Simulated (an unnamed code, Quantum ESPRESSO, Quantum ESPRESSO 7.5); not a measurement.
# Charging Ag(111), 4 layers, one monolayer of S on fcc sites

How does the Fermi level of Ag(111), 4 layers, one monolayer of S on fcc sites move as charge is added against a counter-electrode?

Calculated with Quantum ESPRESSO 7.5; plane-wave DFT, PBE, GBRV ultrasoft pseudopotentials (geometry by the unnamed code with PAW datasets; geometry under PBE).

### Step 1. Set-up

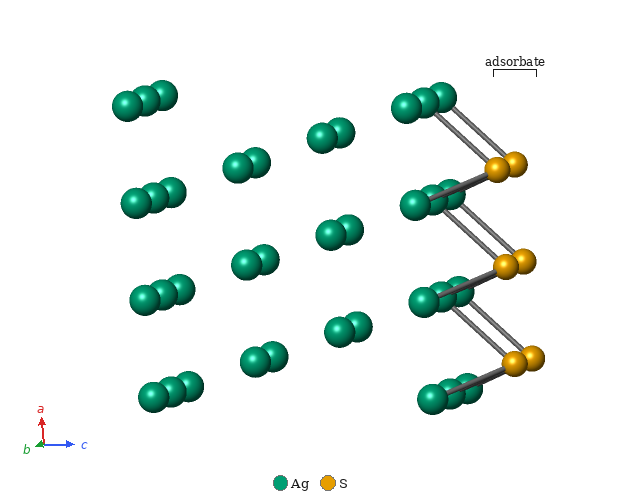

The starting structure, seen from the side, with the c axis across the page (silver teal, sulfur orange). 3×2×1 cells are drawn. Bonds to atoms that aren't drawn are left out. Some periodic images of atoms are drawn too.

The cell holds 5 atoms: 4 Ag and 1 S. Its edges and angles: a = 2.892 Å, b = 2.892 Å, c = 25.084 Å, α = 90.0°, β = 90.0°, γ = 60.0°. It derives from Ag. Vacuum lies along c.

### Step 2. Relaxation with the unnamed code

The geometry comes first, from a plane-wave PAW code, so that the later runs on this slab share one structure.

The input, input.yaml:

```yaml
crystal:
  lattice:
    - [2.8920667351, 0.0, 0.0]
    - [1.4460333675, 2.504603262, 0.0]
    - [0.0, 0.0, 25.084087803]
  atoms:
    - { symbol: Ag, position: [0.0, 0.0, 0.3109541021] }
    - { symbol: Ag, position: [0.3333333333, 0.3333333333, 0.4050919723] }
    - { symbol: Ag, position: [0.6666666667, 0.6666666667, 0.4992298425] }
    - { symbol: Ag, position: [0.0, 0.0, 0.5933677126] }
    - { symbol: S, position: [0.3333333333, 0.3333333333, 0.6675438431] }
kpoints:
  mp_grid: { grid: [12, 12, 1] }
hamiltonian:
  xc: pbe
scf:
  occupations: { method: fermi_dirac, width: 0.1 }
  convergence: { dr2_threshold: 1.0e-08 }
efield:
  axis: 3
  dipole_correction: true
  ramp_position: 0.97
  ramp_width: 0.04
relax:
  f_tol: 0.01
  constraints: [{ sites: [0, 1] }]
output:
  write_potential: true
  write_density: true
  volumetric_format: npy
```

Launch:

```bash
> dft run input.yaml --threads 4 --pin off --max-ram 8192MiB --backend cpu --events-out ev --progress --plain --runs-dir out
```

Numbers of over 12 decimals in the logs are rounded to 6 here.

The program printed:

```text
Engine: dft, aarch64-unknown-linux-gnu
Pseudopotentials: kind: paw
Pseudopotential: Ag, paw, valence charge 19, recommended cutoff 420 eV (normal), Ag.paw
Pseudopotential: S, paw, valence charge 6, recommended cutoff 420 eV (normal), S.paw
Functional definition: PBE
  parameter kappa = 0.804
  parameter beta = 0.066725
  exchange = pbe_x(kappa = kappa, mu = beta*pi^2/3)
  correlation = pbe_c(beta = beta)
Crystal: 5 atoms, lattice volume = 181.696 Å³
Basis set: ecut = 420 eV, 3551 PW (Γ), exchange–correlation on 40×40×360 points (8 copies of the dense FFT grid, shifted against one another)
Bands: 50, of which v1, the nominal top of the filled ones, is band 41 counted from 1 (40 counted from 0)
Symmetry: 6 space group operations
Space group: P3m1 (ITA 156), of the structure as read, at distance tolerance 5.7e-5 Å
k-points: 19 of 144 (time reversal used)
Non-local potential: Ag, projectors of the file, l = 0: 3, l = 1: 2, l = 2: 2, l = 3: 1
Non-local potential: S, projectors of the file, l = 0: 2, l = 1: 2, l = 2: 2
PAW form: soft (Blöchl's): semilocal exchange-correlation on the pseudo side does not see the compensation charge
PAW one-centre angular grid: Ag, 590 points (default); XC on 64 Gauss nodes
PAW one-centre angular grid: S, 110 points (default); XC on 64 Gauss nodes
Initial density: superposition of atomic densities (neutral atoms: chi_scale 0, normalization atom), corrected by the library's trained network
Initial wavefunctions: pseudopotential atomic-orbital guess
Functional: x = pbe(κ = 0.804, μ = 0.219515), c = pbe(β = 0.066725)
SCF iter   1: F=—  HF=-31262.863224 eV  |F-HF|=—  |Δ(HF+E_count)|=         —  Δρ=6.89e-3  dr2=2.30e0  ethr=1.77e-3  p=-0.056 e·Å  D=-5.54e-2 V/Å  ΔV_dip=1.39 eV  dr2_dipole=1.26e0  V_vac-E_F(+/−)=5.59/4.20 eV  ⟨swp⟩=8.9  Hψ=4241  notcnv=0  defer=24
efield: sawtooth ramp at fractional position 0.9700 (set: `efield.ramp_position`, or a place that a band, a saddle search or an elastic batch's reference lends), width 0.0400; the density the first Hamiltonian is built on has a dipole p = -0.056 e·Å; the dipole correction subtracts the counter field D = -5.54e-2 V/Å, which shifts the + side's vacuum level by +1.39 eV against the − side's; the planar-averaged density in the ramp window peaks in size at 2.2e-5 e/Å³
preconditioner: auto → LDOS  [metal: Δε(μ)=0.153 eV  Ē_g=9.738 eV  σ=0.100 eV  W_gap=0.36  n_scr=18 (ndim 8)  ℏωp=19.5 eV  f_vac=0.516  D(μ)=1.89/eV (n_scr^D=10)  β→1.0]
SCF iter   2: F=—  HF=-31262.825309 eV  |F-HF|=—  |Δ(HF+E_count)|=   3.79e-2  Δρ=3.01e-3  dr2=1.48e-1  ethr=1.77e-3  p=-0.042 e·Å  D=-4.14e-2 V/Å  ΔV_dip=1.04 eV  dr2_dipole=5.77e-2  V_vac-E_F(+/−)=5.50/4.46 eV  ⟨swp⟩=2.0  Hψ=1158  notcnv=0  defer=31
SCF iter   3: F=—  HF=-31262.820477 eV  |F-HF|=—  |Δ(HF+E_count)|=   4.83e-3  Δρ=6.61e-4  dr2=3.30e-3  ethr=1.80e-4  p=-0.042 e·Å  D=-4.21e-2 V/Å  ΔV_dip=1.06 eV  dr2_dipole=1.07e-3  V_vac-E_F(+/−)=5.52/4.46 eV  ⟨swp⟩=1.5  Hψ=951  notcnv=0  defer=37
SCF iter   4: F=—  HF=-31262.820821 eV  |F-HF|=—  |Δ(HF+E_count)|=   3.44e-4  Δρ=2.17e-4  dr2=1.71e-4  ethr=4.02e-6  p=-0.042 e·Å  D=-4.23e-2 V/Å  ΔV_dip=1.06 eV  dr2_dipole=3.21e-5  V_vac-E_F(+/−)=5.52/4.45 eV  ⟨swp⟩=2.2  Hψ=1261  notcnv=0  defer=37
SCF iter   5: F=—  HF=-31262.820818 eV  |F-HF|=—  |Δ(HF+E_count)|=   3.56e-6  Δρ=9.57e-5  dr2=2.75e-5  ethr=2.08e-7  p=-0.043 e·Å  D=-4.25e-2 V/Å  ΔV_dip=1.07 eV  dr2_dipole=1.19e-6  V_vac-E_F(+/−)=5.52/4.45 eV  ⟨swp⟩=2.7  Hψ=1654  notcnv=0  defer=37
SCF iter   6: F=—  HF=-31262.820886 eV  |F-HF|=—  |Δ(HF+E_count)|=   6.81e-5  Δρ=3.09e-5  dr2=2.29e-6  ethr=3.35e-8  p=-0.043 e·Å  D=-4.25e-2 V/Å  ΔV_dip=1.07 eV  dr2_dipole=3.88e-8  V_vac-E_F(+/−)=5.52/4.45 eV  ⟨swp⟩=2.2  Hψ=1493  notcnv=0  defer=37
SCF iter   7: F=—  HF=-31262.820907 eV  |F-HF|=—  |Δ(HF+E_count)|=   2.09e-5  Δρ=1.55e-5  dr2=5.10e-7  ethr=2.79e-9  p=-0.043 e·Å  D=-4.26e-2 V/Å  ΔV_dip=1.07 eV  dr2_dipole=3.70e-8  V_vac-E_F(+/−)=5.52/4.45 eV  ⟨swp⟩=2.3  Hψ=1726  notcnv=0  defer=36
SCF iter   8: F=—  HF=-31262.820906 eV  |F-HF|=—  |Δ(HF+E_count)|=   3.72e-8  Δρ=3.90e-6  dr2=5.41e-8  ethr=6.21e-10  p=-0.043 e·Å  D=-4.26e-2 V/Å  ΔV_dip=1.07 eV  dr2_dipole=1.32e-10  V_vac-E_F(+/−)=5.52/4.45 eV  ⟨swp⟩=2.4  Hψ=1650  notcnv=0  defer=36
SCF iter   9: F=—  HF=-31262.820906 eV  |F-HF|=—  |Δ(HF+E_count)|=   8.55e-9  Δρ=2.54e-6  dr2=1.40e-8  ethr=1.22e-11  p=-0.043 e·Å  D=-4.26e-2 V/Å  ΔV_dip=1.07 eV  dr2_dipole=1.56e-11  V_vac-E_F(+/−)=5.52/4.45 eV  ⟨swp⟩=9.0  Hψ=6097  notcnv=0
SCF iter  10: F=-31262.820906 eV  HF=-31262.820906 eV  |F-HF|=8.66e-10  |Δ(HF+E_count)|=   2.74e-9  Δρ=4.31e-7  dr2=7.96e-10  ethr=1.22e-11  p=-0.043 e·Å  D=-4.26e-2 V/Å  ΔV_dip=1.07 eV  dr2_dipole=1.10e-12  V_vac-E_F(+/−)=5.52/4.45 eV  ⟨swp⟩=8.3  Hψ=5647  notcnv=0
SCF 1 converged in 10 iterations: F = -31262.820906 eV  dr2 = 7.96e-10
  greatest PAW one-centre occupation: 1.000 electrons in one spin orbital (limit 2), on the Ag atom at site 2 (counted from 0), in its partial waves of l = 0
relax step   1: F+E_penalty+E_count = -31262.82090649 eV  Δ(F+E_penalty+E_count) = +0.000e0 eV  max|allowed force component| = 1.432e0 eV/Å  Δτ_max = 0.0000 Å  (10 SCF iters, accepted)
Initial density: handed on by an earlier stage of this run
Initial wavefunctions: those handed on with the density
iter 1 solved again at ethr=5.21e-5 eV; its pass at ethr=3.10e-3 eV (dr2=4.27e-2 eV) is discarded
SCF iter   1: F=—  HF=-31262.968514 eV  |F-HF|=—  |Δ(HF+E_count)|=         —  Δρ=5.13e-3  dr2=4.58e-2  ethr=5.21e-5  p=-0.043 e·Å  D=-4.26e-2 V/Å  ΔV_dip=1.07 eV  dr2_dipole=5.75e-5  V_vac-E_F(+/−)=5.53/4.46 eV  ⟨swp⟩=2.0  Hψ=3851  notcnv=0  defer=36
efield: sawtooth ramp at fractional position 0.9700 (set: `efield.ramp_position`, or a place that a band, a saddle search or an elastic batch's reference lends), width 0.0400; the density the first Hamiltonian is built on has a dipole p = -0.043 e·Å; the dipole correction subtracts the counter field D = -4.26e-2 V/Å, which shifts the + side's vacuum level by +1.07 eV against the − side's; the planar-averaged density in the ramp window peaks in size at 7.1e-7 e/Å³
preconditioner: auto → LDOS  [metal: Δε(μ)=0.097 eV  Ē_g=9.546 eV  σ=0.100 eV  W_gap=0.23  n_scr=18 (ndim 8)  ℏωp=19.5 eV  f_vac=0.509  D(μ)=2.49/eV (n_scr^D=12)  β→1.0]
SCF iter   2: F=—  HF=-31262.962300 eV  |F-HF|=—  |Δ(HF+E_count)|=   6.21e-3  Δρ=2.22e-3  dr2=1.81e-2  ethr=5.21e-5  p=-0.046 e·Å  D=-4.58e-2 V/Å  ΔV_dip=1.15 eV  dr2_dipole=2.94e-3  V_vac-E_F(+/−)=5.60/4.45 eV  ⟨swp⟩=2.1  Hψ=1745  notcnv=0  defer=36
[...]
SCF iter   4: F=—  HF=-31263.015072 eV  |F-HF|=—  |Δ(HF+E_count)|=   2.62e-4  Δρ=2.48e-4  dr2=1.89e-4  ethr=1.38e-6  p=-0.048 e·Å  D=-4.79e-2 V/Å  ΔV_dip=1.20 eV  dr2_dipole=7.44e-7  V_vac-E_F(+/−)=5.66/4.46 eV  ⟨swp⟩=2.9  Hψ=1945  notcnv=0  defer=36
SCF iter   5: F=—  HF=-31263.015040 eV  |F-HF|=—  |Δ(HF+E_count)|=   3.21e-5  Δρ=6.20e-5  dr2=1.48e-5  ethr=2.30e-7  p=-0.048 e·Å  D=-4.77e-2 V/Å  ΔV_dip=1.20 eV  dr2_dipole=1.55e-6  V_vac-E_F(+/−)=5.65/4.46 eV  ⟨swp⟩=2.1  Hψ=1360  notcnv=0  defer=36
SCF iter   6: F=—  HF=-31263.015030 eV  |F-HF|=—  |Δ(HF+E_count)|=   9.75e-6  Δρ=1.76e-5  dr2=1.14e-6  ethr=1.81e-8  p=-0.048 e·Å  D=-4.77e-2 V/Å  ΔV_dip=1.20 eV  dr2_dipole=3.76e-8  V_vac-E_F(+/−)=5.65/4.46 eV  ⟨swp⟩=2.1  Hψ=1480  notcnv=0  defer=36
SCF iter   7: F=—  HF=-31263.015093 eV  |F-HF|=—  |Δ(HF+E_count)|=   6.30e-5  Δρ=7.40e-6  dr2=2.68e-7  ethr=1.39e-9  p=-0.048 e·Å  D=-4.77e-2 V/Å  ΔV_dip=1.20 eV  dr2_dipole=6.14e-8  V_vac-E_F(+/−)=5.65/4.46 eV  ⟨swp⟩=2.0  Hψ=1423  notcnv=0  defer=36
SCF iter   8: F=—  HF=-31263.015093 eV  |F-HF|=—  |Δ(HF+E_count)|=   3.54e-8  Δρ=1.85e-6  dr2=1.53e-8  ethr=3.26e-10  p=-0.048 e·Å  D=-4.77e-2 V/Å  ΔV_dip=1.20 eV  dr2_dipole=4.73e-10  V_vac-E_F(+/−)=5.65/4.46 eV  ⟨swp⟩=2.1  Hψ=1384  notcnv=0  defer=36
SCF iter   9: F=-31263.015093 eV  HF=-31263.015093 eV  |F-HF|=2.70e-9  |Δ(HF+E_count)|=   5.28e-9  Δρ=5.34e-7  dr2=8.15e-10  ethr=1.22e-11  p=-0.048 e·Å  D=-4.77e-2 V/Å  ΔV_dip=1.20 eV  dr2_dipole=1.32e-12  V_vac-E_F(+/−)=5.65/4.46 eV  ⟨swp⟩=8.8  Hψ=5851  notcnv=0
SCF 3 converged in 9 iterations: F = -31263.015093 eV  dr2 = 8.15e-10
relax step   3: F+E_penalty+E_count = -31263.01509307 eV  Δ(F+E_penalty+E_count) = -5.641e-2 eV  max|allowed force component| = 1.014e-1 eV/Å  Δτ_max = 0.1661 Å  (9 SCF iters, accepted)
SCF iter   1: F=—  HF=-31263.017745 eV  |F-HF|=—  |Δ(HF+E_count)|=         —  Δρ=1.25e-3  dr2=2.59e-3  ethr=2.98e-5  p=-0.048 e·Å  D=-4.77e-2 V/Å  ΔV_dip=1.20 eV  dr2_dipole=1.91e-4  V_vac-E_F(+/−)=5.66/4.46 eV  ⟨swp⟩=4.0  Hψ=2348  notcnv=0  defer=37
efield: sawtooth ramp at fractional position 0.9700 (set: `efield.ramp_position`, or a place that a band, a saddle search or an elastic batch's reference lends), width 0.0400; the density the first Hamiltonian is built on has a dipole p = -0.048 e·Å; the dipole correction subtracts the counter field D = -4.77e-2 V/Å, which shifts the + side's vacuum level by +1.20 eV against the − side's; the planar-averaged density in the ramp window peaks in size at 6.8e-7 e/Å³
preconditioner: auto → LDOS  [metal: Δε(μ)=0.065 eV  Ē_g=9.427 eV  σ=0.100 eV  W_gap=0.16  n_scr=18 (ndim 8)  ℏωp=19.5 eV  f_vac=0.500  D(μ)=2.58/eV (n_scr^D=12)  β→1.0]
SCF iter   2: F=—  HF=-31263.017357 eV  |F-HF|=—  |Δ(HF+E_count)|=   3.88e-4  Δρ=5.07e-4  dr2=5.39e-4  ethr=3.16e-6  p=-0.048 e·Å  D=-4.83e-2 V/Å  ΔV_dip=1.21 eV  dr2_dipole=1.04e-4  V_vac-E_F(+/−)=5.67/4.46 eV  ⟨swp⟩=2.0  Hψ=1575  notcnv=0  defer=37
SCF iter   3: F=—  HF=-31263.017248 eV  |F-HF|=—  |Δ(HF+E_count)|=   1.09e-4  Δρ=1.67e-4  dr2=4.85e-5  ethr=6.57e-7  p=-0.049 e·Å  D=-4.84e-2 V/Å  ΔV_dip=1.21 eV  dr2_dipole=1.11e-6  V_vac-E_F(+/−)=5.68/4.46 eV  ⟨swp⟩=2.0  Hψ=1571  notcnv=0  defer=37
SCF iter   4: F=—  HF=-31263.017281 eV  |F-HF|=—  |Δ(HF+E_count)|=   3.29e-5  Δρ=3.93e-5  dr2=4.67e-6  ethr=5.92e-8  p=-0.049 e·Å  D=-4.85e-2 V/Å  ΔV_dip=1.22 eV  dr2_dipole=8.17e-8  V_vac-E_F(+/−)=5.68/4.46 eV  ⟨swp⟩=3.0  Hψ=1828  notcnv=0  defer=37
SCF iter   5: F=—  HF=-31263.017318 eV  |F-HF|=—  |Δ(HF+E_count)|=   3.69e-5  Δρ=8.32e-6  dr2=2.93e-7  ethr=5.69e-9  p=-0.049 e·Å  D=-4.84e-2 V/Å  ΔV_dip=1.21 eV  dr2_dipole=1.42e-7  V_vac-E_F(+/−)=5.68/4.46 eV  ⟨swp⟩=2.2  Hψ=1419  notcnv=0  defer=37
SCF iter   6: F=—  HF=-31263.017318 eV  |F-HF|=—  |Δ(HF+E_count)|=   1.77e-7  Δρ=2.78e-6  dr2=3.08e-8  ethr=3.57e-10  p=-0.049 e·Å  D=-4.84e-2 V/Å  ΔV_dip=1.21 eV  dr2_dipole=2.95e-9  V_vac-E_F(+/−)=5.68/4.46 eV  ⟨swp⟩=2.1  Hψ=1400  notcnv=0  defer=37
SCF iter   7: F=-31263.017318 eV  HF=-31263.017318 eV  |F-HF|=2.51e-9  |Δ(HF+E_count)|=   3.30e-8  Δρ=1.30e-6  dr2=7.73e-9  ethr=1.22e-11  p=-0.049 e·Å  D=-4.84e-2 V/Å  ΔV_dip=1.21 eV  dr2_dipole=2.96e-10  V_vac-E_F(+/−)=5.68/4.46 eV  ⟨swp⟩=9.0  Hψ=5989  notcnv=0
SCF 4 converged in 7 iterations: F = -31263.017318 eV  dr2 = 7.73e-9
relax step   4: F+E_penalty+E_count = -31263.01731811 eV  Δ(F+E_penalty+E_count) = -2.225e-3 eV  max|allowed force component| = 7.508e-3 eV/Å  Δτ_max = 0.0457 Å  (7 SCF iters, accepted)
NSCF: frozen V_eff on 19 k-points
the band table was solved once a step of the walk had ended and its energy, with any forces and stress, was formed, with the checks that follow a solve (5014 applications of the Hamiltonian). They found nothing against the state; the energy, forces and stress were not computed again (output.eigenvalues in the input reference)
WARN: The input density's exchange-correlation potential varies sharply where the density is thin. Do not read a vacuum level from v_tot or v_xc, or from such a field of the output density. On a cell that repeats whose density bears no net charge and no dipole along the vacuum's axis use v_es (v_loc + v_h of the components); under efield.dipole_correction with no amplitude use v_es + v_field, which holds any external [...]
SCF converged after 7 iterations
Free energy (F): -31263.017318 eV
Harris-Foulkes:  -31263.017318 eV  (|F-HF|=2.51e-9)
Internal energy: -31262.937976 eV  (E = F + TS)
E sigma→0 (E₀):  -31262.977647 eV
Entropy (-TS):   -0.079342 eV (-15.868 meV/atom)
Fermi energy:    4.577917 eV
Dipole field:    D = -0.048401 V/Å  (p = -0.048600 e·Å, saw-weighted, corrected)
Work function:   Φ+ = 5.6757 eV   Φ− = 4.4617 eV
Levels:          The Fermi level and band energies are counted from a zero that moves with the ramp; work functions are not
--- Per-component energies (eV) ---
  E_band       = -1907.488399
  E_kinetic    = 2212.565194
  E_local      = -129686.934518  (includes V_loc(G=0)·N_el)
  E_nonlocal   = 350.180608
  E_hartree    = 63947.333560
  E_xc         = -834.369074
  E_vxc        = -1024.065483  (∫ρ·V_xc dr)
  E_paw        = -16208.837772  (= ΣΔE_a)
  E_vpaw       = -1651.932007  (= ΣTr[D̂ρ^β])
  E_aug_tail   = 0.001311  (compensation charges beyond the density's cutoff)
  E_efield     = 0.001176  (sawtooth field / dipole correction)
  E_vefield    = -1.947794  (∫n·V_field dr)
  E_ewald      = 48957.121540
  E_smearing   = -0.079342  (= −TS)
  E_closure    = -0.000000  (closes the sum)
  Σ components = -31263.017318   (vs F -31263.017318, Δ=0.00e0)
--- Forces (eV/Å), atoms counted from 1 ---
  atom   1  Ag    -0.00000000     0.00000000    -0.13363740
  atom   2  Ag     0.00000000    -0.00000000     0.12906242
  atom   3  Ag    -0.00000000    -0.00000000     0.00143060
  atom   4  Ag    -0.00000000    -0.00000000     0.00750802
  atom   5  S     -0.00000000    -0.00000000    -0.00436391
  max |Σ_I F_I| component: 2.76e-7 eV/Å
--- Band table (eV; the first three rows and the last of 19) ---
  k-point 0: bands = [... 37 lower, 1.2679, 1.5521, 1.5521, 1.9208, 4.2600, 6.8814, 6.8814, 7.7539, ... 5 higher]
  k-point 1: bands = [... 37 lower, 1.2692, 1.4105, 1.5575, 2.4637, 4.6017, 6.1796, 6.7187, 7.8976, ... 5 higher]
  k-point 2: bands = [... 37 lower, 1.2665, 1.5695, 1.7448, 3.2315, 4.6330, 5.4211, 6.3188, 8.2645, ... 5 higher]
  k-point 18: bands = [... 37 lower, 1.6848, 1.8589, 4.1651, 7.9980, 8.1839, 8.3130, 8.8660, 9.0770, ... 5 higher]
--- Relaxed structure (4 steps of the walk, 4 accepted, 0 SCFs on fresh bases) ---
  F+E_penalty+E_count = -31263.01731811 eV   max|allowed force component| = 7.508e-3 eV/Å
  atoms:
    - { symbol: Ag, position: [-1.4802973661453342e-17, -1.480297366145334e-17, 0.310954] }
    - { symbol: Ag, position: [0.333333, 0.333333, 0.4050919723] }
    - { symbol: Ag, position: [0.666667, 0.666667, 0.501163] }
    - { symbol: Ag, position: [-1.173280014066597e-17, -1.617846812168898e-17, 0.597079] }
    - { symbol: S, position: [0.333333, 0.333333, 0.683712] }
```

Wall time 14 s (4 threads of Arm Neoverse V2, shared host); peak memory 0.54 GiB; 51 s of CPU time.

The steps of the relaxation:

```csv
step,energy less that of the first step (eV),largest force component (eV/Å)
1,0.0000,1.4325
2,-0.1378,0.6751
3,-0.1942,0.1014
4,-0.1964,0.0075
```

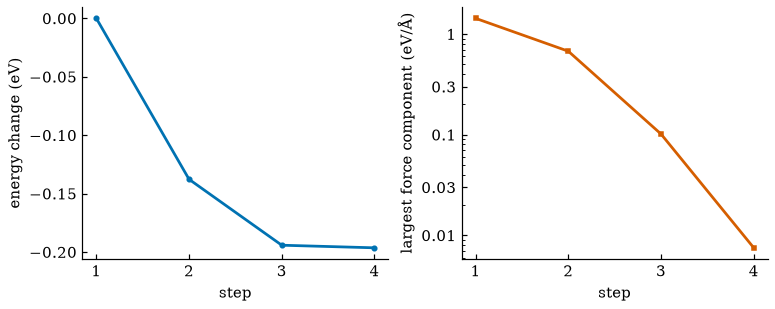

Energy and largest force along the relaxation.

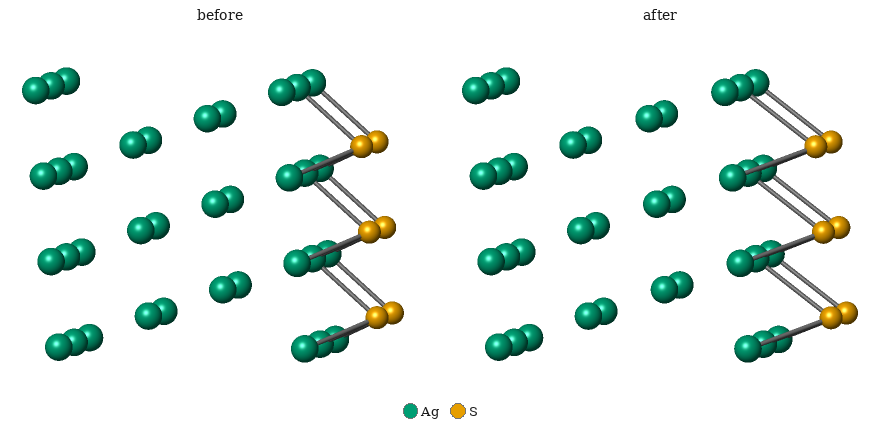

Before and after, at one scale. Bonds to atoms that aren't drawn are left out.

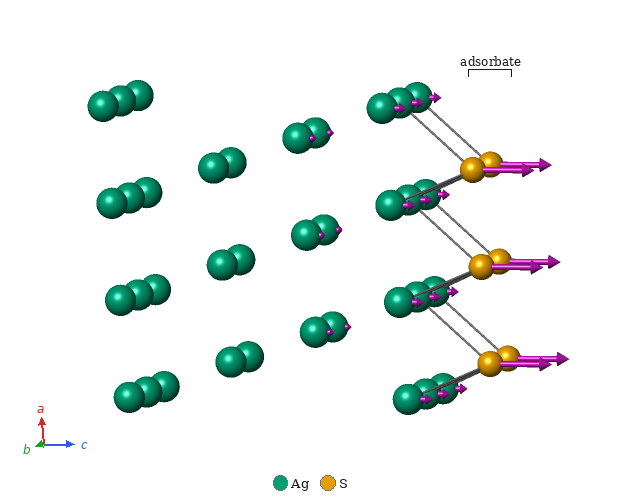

Displacements in the relaxation, exaggerated; the longest in the cell stands for 0.41 Å. Bonds to atoms that aren't drawn are left out. 3×2×1 cells are drawn. Some periodic images of atoms are drawn too.

The atoms that moved most (Å):

```csv
atom,dx,dy,dz,length
S5,0.000,0.000,0.406,0.406
Ag4,0.000,0.000,0.093,0.093
Ag3,0.000,0.000,0.048,0.048
```

Final coordinates:

```cif
data_structure
_symmetry_space_group_name_H-M 'P 1'
_symmetry_Int_Tables_number 1
_cell_length_a 2.8921
_cell_length_b 2.8921
_cell_length_c 25.0841
_cell_angle_alpha 90.000
_cell_angle_beta 90.000
_cell_angle_gamma 60.000
_cell_volume 181.70
loop_
_atom_site_label
_atom_site_type_symbol
_atom_site_fract_x
_atom_site_fract_y
_atom_site_fract_z
_atom_site_occupancy
Ag1 Ag 0.00000 0.00000 0.31095 1
Ag2 Ag 0.33333 0.33333 0.40509 1
Ag3 Ag 0.66667 0.66667 0.50116 1
Ag4 Ag 0.00000 0.00000 0.59708 1
S5 S 0.33333 0.33333 0.68371 1
```

The relaxation lowers the energy by 39 meV an atom. Held were the atoms numbered 1 and 2; the forces quoted are those on the free ones.

Numbers from this step:

- free energy: -31263.0173 eV
- energy at zero smearing: -31262.9776 eV
- smearing term TS: 0.07934 eV
- Fermi energy: 4.578 eV
- symmetry operations: 6
- work function of the upper face: 5.676 eV
- work function of the lower face: 4.462 eV
- dipole along the normal: -0.04860 e·Å

(Continued in part 2 of 5.)

[Logs are printed without paths, hosts, clocks, repeated set-up lines and the standing remarks that a program may print on its own settings, such as how far it seeks lower states.]

[Hosts, paths, dates, database ids (printed as entryN), source tags and the programs' standing remarks are cut or masked in the printed files.]

[Maps of the electrostatic potential energy from the unnamed code leave out the sawtooth potential of an applied field or a dipole correction, so their vacuum need not be flat; planar profiles and work functions include it.]
